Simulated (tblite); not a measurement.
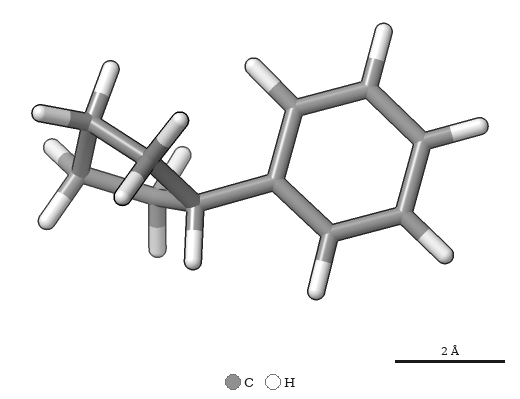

Starting structure of C$_{11}$H$_{14}$. The picture is a stick view, seen face on.

Computed with GFN2-xTB geometry optimisation, gas phase (tblite 0.8.0).

```xyz
25

C     3.5803    0.1569   -0.0090
C     3.0746   -0.4103   -1.1872
C     1.7142   -0.6015   -1.3397
C     0.8031   -0.2045   -0.3480
C    -0.6829   -0.4139   -0.5388
C    -1.4014   -1.1404    0.6088
C    -2.4202   -0.1465    1.1498
C    -2.7741    0.7003   -0.0514
C    -1.4304    0.9138   -0.7297
C     1.3111    0.3694    0.8348
C     2.6868    0.5516    0.9936
H     4.6374    0.2993    0.1219
H     3.7604   -0.7190   -1.9529
H     1.3466   -1.0467   -2.2683
H    -0.8345   -1.0124   -1.4466
H    -1.9261   -2.0140    0.2228
H    -0.7280   -1.5013    1.4019
H    -3.2932   -0.6557    1.5860
H    -1.9667    0.4789    1.9367
H    -3.2605    1.6372    0.2280
H    -3.4571    0.1495   -0.7170
H    -1.5499    1.1789   -1.7874
H    -0.9112    1.7613   -0.2334
H     0.6384    0.6838    1.6238
H     3.0722    1.0095    1.9106
```

What does the optimiser find from here?

Answer. After 31 geometry steps the energy has fallen by 8.66 kJ/mol. The largest move after the best rigid fit is that of H17, 0.090 Å. By element the largest moves are H 0.090 Å, C 0.047 Å. Among the contacts that change: C9–H23 1.111 → 1.091 Å, C4–C10 1.409 → 1.391 Å, C3–C4 1.404 → 1.388 Å, C10–C11 1.397 → 1.382 Å. Bond angles that change, for instance: C5–C9–H23 112.1° → 109.7°, C5–C6–H17 114.0° → 111.6°, C4–C5–C6 115.5° → 113.5°.

Step by step:

```tsv
step	E − E(0), kJ/mol
0	0.00
1	-4.74
2	-5.91
3	-6.82
4	-7.17
5	-7.39
6	-7.57
7	-7.75
8	-7.88
9	-7.97
10	-8.04
11	-8.11
12	-8.18
13	-8.26
14	-8.32
16	-8.43
17	-8.47
18	-8.50
19	-8.52
20	-8.54
21	-8.56
22	-8.59
23	-8.61
24	-8.62
25	-8.63
27	-8.64
28	-8.65
29	-8.65
30	-8.66
31	-8.66
```

The structure at the end:

```xyz
25

C     3.5359    0.1615   -0.0026
C     3.0616   -0.4139   -1.1678
C     1.7025   -0.6069   -1.3437
C     0.7963   -0.2276   -0.3625
C    -0.6808   -0.4208   -0.5668
C    -1.3791   -1.1354    0.6158
C    -2.4077   -0.1433    1.1649
C    -2.7702    0.7070   -0.0481
C    -1.4180    0.9268   -0.7191
C     1.2847    0.3543    0.8024
C     2.6419    0.5450    0.9830
H     4.5962    0.3118    0.1376
H     3.7517   -0.7143   -1.9429
H     1.3410   -1.0592   -2.2568
H    -0.8264   -1.0090   -1.4769
H    -1.8842   -2.0319    0.2549
H    -0.6640   -1.4435    1.3778
H    -3.2711   -0.6421    1.6038
H    -1.9543    0.4886    1.9308
H    -3.2603    1.6417    0.2219
H    -3.4320    0.1477   -0.7121
H    -1.5080    1.2217   -1.7639
H    -0.8679    1.7090   -0.1932
H     0.5964    0.6612    1.5767
H     3.0048    0.9958    1.8958
```

The end point in the same view:

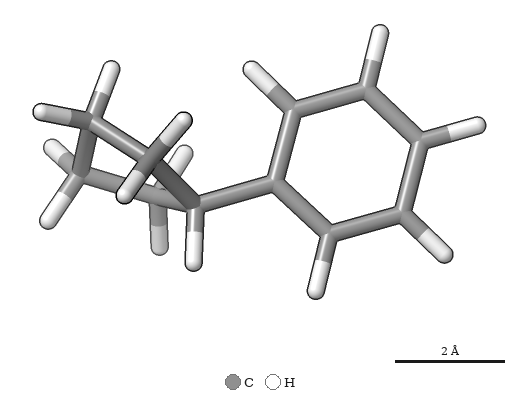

Time and hardware: the GFN2-xTB geometry optimisation behind this (25 atoms in its input) took 0.2 s on 2 threads of Intel Xeon 6975P-C, with a peak memory of 0.18 GiB. The host was shared with other jobs, which can slow a run.
